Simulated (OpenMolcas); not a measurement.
**[AlH3]− (SMILES [AlH3-]), step by step**

We compute a single-point energy (UHF/3-21G), then a single-point energy (CASSCF(3,3)/3-21G), then a single-point energy (CASPT2(3,3)/3-21G), then the energy (SC-NEVPT2(3,3)/3-21G), then the energy (MRCI(3,3)/3-21G) of [AlH3]−. 

Program for the calculation: OpenMolcas 26.06.

### Step 1. The system as given

[AlH3]− has 4 atoms, charge -1, and is taken as a doublet. SMILES: `[AlH3-]`. The Al1–H3 distance was set to 4.213 Å, away from the relaxed value. At this shape a bond of the SMILES string is far longer than usual.

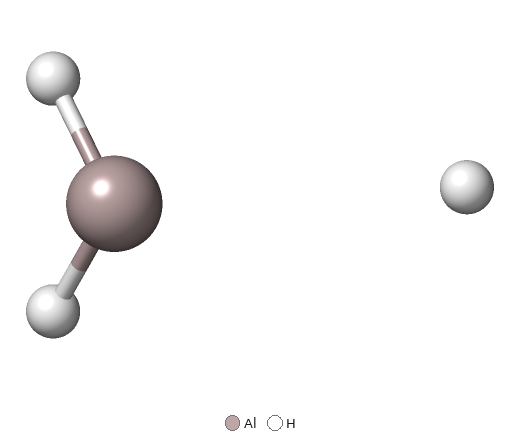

Viewed from a chosen angle; aluminium light grey, hydrogen white.

### Step 2. The energy at UHF/3-21G (run 1)

Contents of step1.inp:

```
>>> EXPORT MOLCAS_PRINT=2

&gateway
  baslib=$CurrDir
  coord
  4
  bohr
  Al     3.06610709     4.08967725    -1.59473988
  H      4.26226594     4.65417624     1.29975363
  H     -2.55133814    -1.29230811     0.09543117
  H      5.33436426     2.23602600    -2.84277170
  basis=3-21G
  group=NoSym

&seward

&scf
  uhf
  charge=-1
  spin=2
  scramble=0.25
  prorbitals=1 1
```

The basis set 3-21G is read from a file made from the Basis Set Exchange's data (not shown).

On the command line:

```bash
$ export MOLCAS_MEM=1860
$ pymolcas step1.inp > step1.log
```

The log of the run:

```text
--- Start Module: gateway ---
[...]
--- Stop Module: gateway /rc=_RC_ALL_IS_WELL_ ---
--- Start Module: seward ---
[...]
      Basis functions           19
--- Stop Module: seward /rc=_RC_ALL_IS_WELL_ ---
--- Start Module: scf ---
[...]
       Convergence after  37 Iterations
[...]
::    Total SCF energy                               -242.1802239997
[...]
      Total spin, S                                     0.6990412614
[...]
      Total electronic charge=   17.000000
      Total            charge=   -1.000000
[...]
      Dipole Moment (debye):
      Origin of the operator (angstrom)=    1.5842    2.0456   -0.7846
                   X=  2.2355E-02               Y= -2.8682E-01               Z=  1.7640E-01           Total=  3.3747E-01
      Center of Charge (angstrom)
[...]
--- Stop Module: scf /rc=_RC_ALL_IS_WELL_ ---
[...]
```

Wall time 2.2 s (1 thread of Arm Neoverse V1, shared host); peak memory 0.37 GiB.

### Step 3. The energy at CASSCF(3,3)/3-21G (run 2)

Contents of step2.inp:

```
&GATEWAY
BASLIB=$CurrDir
COORD
4
bohr
Al     3.06610709     4.08967725    -1.59473988
H      4.26226594     4.65417624     1.29975363
H     -2.55133814    -1.29230811     0.09543117
H      5.33436426     2.23602600    -2.84277170
BASIS=3-21G
GROUP=NoSym
&SEWARD
&RASSCF
FILEORB=$CurrDir/step1.UnaOrb
SPIN=2
NACTEL=3 0 0
INACTIVE=7
RAS2=3
ORBLISTING=Nothing
```

The basis set 3-21G is read from a file made from the Basis Set Exchange's data (not shown).

On the command line:

```bash
$ export MOLCAS_MEM=1860
$ pymolcas step2.inp > step2.log
```

The log of the run:

```text
--- Start Module: gateway ---
[...]
--- Stop Module: gateway /rc=_RC_ALL_IS_WELL_ ---
--- Start Module: seward ---
[...]
      Basis functions           19
--- Stop Module: seward /rc=_RC_ALL_IS_WELL_ ---
--- Start Module: rasscf ---
[...]
      Number of active orbitals                  3
[...]
      Spin quantum number                      0.5
[...]
      Active orbitals                            3
[...]
      Number of CSFs                             8
[...]
      Number of root(s) required                 1
[...]
      Convergence after 20 iterations
[...]
      printout of CI-coefficients larger than  0.05 for root  1
      energy=    -242.184734
      conf/sym  111     Coeff  Weight
             1  2u0   0.98659 0.97335
             8  0u2   0.16033 0.02570
      Natural orbitals and occupation numbers for root  1
      sym 1:   1.947422   1.000035   0.052542
      ************************************************************************************************************************
      *                                                    Final results                                                     *
[...]
::    RASSCF root number  1 Total energy:   -242.18473428
[...]
      Total electronic charge=   17.000000
      Total            charge=   -1.000000
[...]
      Dipole Moment (debye):
      Origin of the operator (angstrom)=    1.5842    2.0456   -0.7846
                   X=  3.0658E-01               Y= -6.7286E-01               Z=  4.7537E-01           Total=  8.7904E-01
      Center of Charge (angstrom)
[...]
--- Stop Module: rasscf /rc=_RC_ALL_IS_WELL_ ---
[...]
```

Run time: 1.9 s. Hardware: 1 thread of Arm Neoverse V1, shared host; peak memory 0.37 GiB.

### Step 4. A single-point energy at CASPT2(3,3)/3-21G (run 3)

Contents of step3.inp:

```
* AlH3 CASPT2
&gateway
baslib=$CurrDir
coord
4
bohr
Al     3.06610709     4.08967725    -1.59473988
H      4.26226594     4.65417624     1.29975363
H     -2.55133814    -1.29230811     0.09543117
H      5.33436426     2.23602600    -2.84277170
basis=3-21G
group=NoSym
&seward
&rasscf
fileorb=$CurrDir/step2.RasOrb
spin=2
nactel=3 0 0
inactive=7
ras2=3
orblisting=Nothing
&caspt2
imaginary=0.1
frozen=5
```

The basis set 3-21G is read from a file made from the Basis Set Exchange's data (not shown).

On the command line:

```bash
$ export MOLCAS_MEM=1860
$ pymolcas step3.inp > step3.log
```

The log of the run:

```text
--- Start Module: gateway ---
[...]
--- Stop Module: gateway /rc=_RC_ALL_IS_WELL_ ---
[...]
      Basis functions           19
[...]
--- Start Module: rasscf ---
[...]
      Number of active orbitals                  3
[...]
      Spin quantum number                      0.5
[...]
      Active orbitals                            3
[...]
      Number of CSFs                             8
[...]
      Number of root(s) required                 1
[...]
      Convergence after  4 iterations
[...]
      printout of CI-coefficients larger than  0.05 for root  1
      energy=    -242.184734
      conf/sym  111     Coeff  Weight
             1  2u0   0.98659 0.97335
             8  0u2   0.16033 0.02571
      Natural orbitals and occupation numbers for root  1
      sym 1:   1.947422   1.000035   0.052543
      ************************************************************************************************************************
      *                                                    Final results                                                     *
[...]
::    RASSCF root number  1 Total energy:   -242.18473428
[...]
      Total electronic charge=   17.000000
      Total            charge=   -1.000000
[...]
      Dipole Moment (debye):
      Origin of the operator (angstrom)=    1.5842    2.0456   -0.7846
                   X=  3.0658E-01               Y= -6.7287E-01               Z=  4.7538E-01           Total=  8.7905E-01
      Center of Charge (angstrom)
[...]
--- Stop Module: rasscf /rc=_RC_ALL_IS_WELL_ ---
--- Start Module: caspt2 ---
[...]
 ###    WARNING: User changed nr of frozen orbitals.                         ###
 ###############################################################################
[...]
      E2 (Variational):          -0.0340699256
      Total energy:            -242.2188042033
[...]
      Reference weight:           0.97923
[...]
::    CASPT2 Root  1     Total energy:   -242.21880420
[...]
--- Stop Module: caspt2 /rc=_RC_ALL_IS_WELL_ ---
[...]
```

Wall time 1.8 s (1 thread of Arm Neoverse V1, shared host); peak memory 0.37 GiB.

### Step 5. The energy at SC-NEVPT2(3,3)/3-21G (run 4)

Contents of step4.input:

```
&GATEWAY
BASLIB=$CurrDir
COORD
4
bohr
Al     3.06610709     4.08967725    -1.59473988
H      4.26226594     4.65417624     1.29975363
H     -2.55133814    -1.29230811     0.09543117
H      5.33436426     2.23602600    -2.84277170
BASIS=3-21G
GROUP=NoSym
&SEWARD
&RASSCF
FILEORB=$CurrDir/step2.RasOrb
SPIN=2
NACTEL=3 0 0
INACTIVE=7
RAS2=3
ORBLISTING=Nothing
&CASPT2
SC-NEVPT2
FROZEN=5
```

The basis set 3-21G is read from a file made from the Basis Set Exchange's data (not shown).

On the command line:

```bash
$ export MOLCAS_MEM=1860
$ pymolcas step4.input > step4.log
```

The log of the run:

```text
--- Start Module: gateway ---
[...]
--- Stop Module: gateway /rc=_RC_ALL_IS_WELL_ ---
[...]
      Basis functions           19
[...]
--- Start Module: rasscf ---
[...]
      Number of active orbitals                  3
[...]
      Spin quantum number                      0.5
[...]
      Active orbitals                            3
[...]
      Number of CSFs                             8
[...]
      Number of root(s) required                 1
[...]
      Convergence after  4 iterations
[...]
      printout of CI-coefficients larger than  0.05 for root  1
      energy=    -242.184734
      conf/sym  111     Coeff  Weight
             1  2u0   0.98659 0.97335
             8  0u2   0.16033 0.02571
      Natural orbitals and occupation numbers for root  1
      sym 1:   1.947422   1.000035   0.052543
      ************************************************************************************************************************
      *                                                    Final results                                                     *
[...]
::    RASSCF root number  1 Total energy:   -242.18473428
[...]
      Total electronic charge=   17.000000
      Total            charge=   -1.000000
[...]
      Dipole Moment (debye):
      Origin of the operator (angstrom)=    1.5842    2.0456   -0.7846
                   X=  3.0658E-01               Y= -6.7287E-01               Z=  4.7538E-01           Total=  8.7905E-01
      Center of Charge (angstrom)
[...]
--- Stop Module: rasscf /rc=_RC_ALL_IS_WELL_ ---
--- Start Module: caspt2 ---
[...]
 ###    WARNING: User changed nr of frozen orbitals.                         ###
 ###############################################################################
[...]
      E2 (Variational):          -0.0327099734
[...]
      E2 (Variational):          -0.0327053744
      Total energy:            -242.2174396521
[...]
      Reference weight:           0.98139
[...]
::    SC-NEVPT2 Root  1     Total energy:   -242.21743965
[...]
--- Stop Module: caspt2 /rc=_RC_ALL_IS_WELL_ ---
[...]
```

It took 1.8 s on 1 thread of Arm Neoverse V1, shared host; peak memory 0.37 GiB.

### Step 6. The energy at MRCI(3,3)/3-21G (run 5)

Contents of step5.inp:

```
* AlH3 MRCI

&gateway
  baslib=$CurrDir
  coord
  4
  bohr
  Al     3.06610709     4.08967725    -1.59473988
  H      4.26226594     4.65417624     1.29975363
  H     -2.55133814    -1.29230811     0.09543117
  H      5.33436426     2.23602600    -2.84277170
  basis=3-21G
  group=NoSym

&seward

&rasscf
  fileorb=$CurrDir/step2.RasOrb
  spin=2
  nactel=3 0 0
  inactive=7
  ras2=3
  orblisting=Nothing

&motra
  lumorb
  frozen=5

&guga
  electrons=7
  spin=2
  inactive=2
  active=3
  ciall=1

&mrci
  sdci
```

The basis set 3-21G is read from a file made from the Basis Set Exchange's data (not shown).

On the command line:

```bash
$ export MOLCAS_MEM=1860
$ pymolcas step5.inp > step5.log
```

The log of the run:

```text
--- Start Module: gateway ---
[...]
--- Stop Module: gateway /rc=_RC_ALL_IS_WELL_ ---
[...]
      Basis functions           19
[...]
      Number of active orbitals                  3
[...]
      Spin quantum number                      0.5
[...]
      Active orbitals                            3
[...]
      Number of CSFs                             8
[...]
      Number of root(s) required                 1
[...]
      Convergence after  4 iterations
[...]
      printout of CI-coefficients larger than  0.05 for root  1
      energy=    -242.184734
      conf/sym  111     Coeff  Weight
             1  2u0   0.98659 0.97335
             8  0u2   0.16033 0.02571
      Natural orbitals and occupation numbers for root  1
      sym 1:   1.947422   1.000035   0.052543
      ************************************************************************************************************************
      *                                                    Final results                                                     *
[...]
::    RASSCF root number  1 Total energy:   -242.18473428
[...]
      Dipole Moment (debye):
      Origin of the operator (angstrom)=    1.5842    2.0456   -0.7846
                   X=  3.0658E-01               Y= -6.7287E-01               Z=  4.7538E-01           Total=  8.7905E-01
      Center of Charge (angstrom)
[...]
      *** WARNING: Default frozen orbitals is overwritten by user input.
      *** Default values:   2
[...]
--- Start Module: guga ---
[...]
--- Stop Module: guga /rc=_RC_ALL_IS_WELL_ ---
--- Start Module: mrci ---
[...]
       (But an ACPF correction will be computed)
       USE THE DEFAULT ACPF G-VALUE GFAC=  0.28571428571428570
[...]
                      CI ENERGY:  -242.23313737
[...]
                ACPF CORRECTION:    -0.00182592
[...]
      Total electronic charge=   17.000000
      Total            charge=   -1.000000
[...]
     ACPF CORRECTION:     -0.00182592
[...]
  CI State   1     Total energy:   -242.23313737     QDav:     -0.00259545     QACPF:     -0.00182592
[...]
--- Stop Module: mrci /rc=_RC_ALL_IS_WELL_ ---
[...]
```

Wall time 1.9 s (1 thread of Arm Neoverse V1, shared host); peak memory 0.37 GiB.

### Step 7. Summary of results

| quantity | value |
| --- | --- |
| run 1, UHF/3-21G: total energy | -242.18022 Eh |
| run 1, UHF/3-21G: HOMO energy (highest over α and β) | -0.88 eV |
| run 1, UHF/3-21G: LUMO energy (lowest over α and β) | 5.92 eV |
| run 1, UHF/3-21G: ⟨S²⟩ | 1.188 |
| run 2, CASSCF(3,3)/3-21G: total energy | -242.18473 Eh |
| run 3, CASPT2(3,3)/3-21G: total energy | -242.21880 Eh |
| run 4, SC-NEVPT2(3,3)/3-21G: total energy | -242.21744 Eh |
| run 5, MRCI(3,3)/3-21G: total energy | -242.23314 Eh |

In words: ⟨S²⟩ (run 1, UHF/3-21G) is 1.19 where a pure doublet has 0.75: the reference is spin-contaminated. Mulliken charges (run 2, CASSCF(3,3)/3-21G) run from -0.37 on H2 to -0.00 on H3. Mulliken charges (run 3, CASPT2(3,3)/3-21G) of the CASSCF density run from -0.37 on H2 to -0.00 on H3; they depend strongly on the basis. Mulliken charges (run 5, MRCI(3,3)/3-21G) of the CASSCF density run from -0.37 on H2 to -0.00 on H3; they depend strongly on the basis.
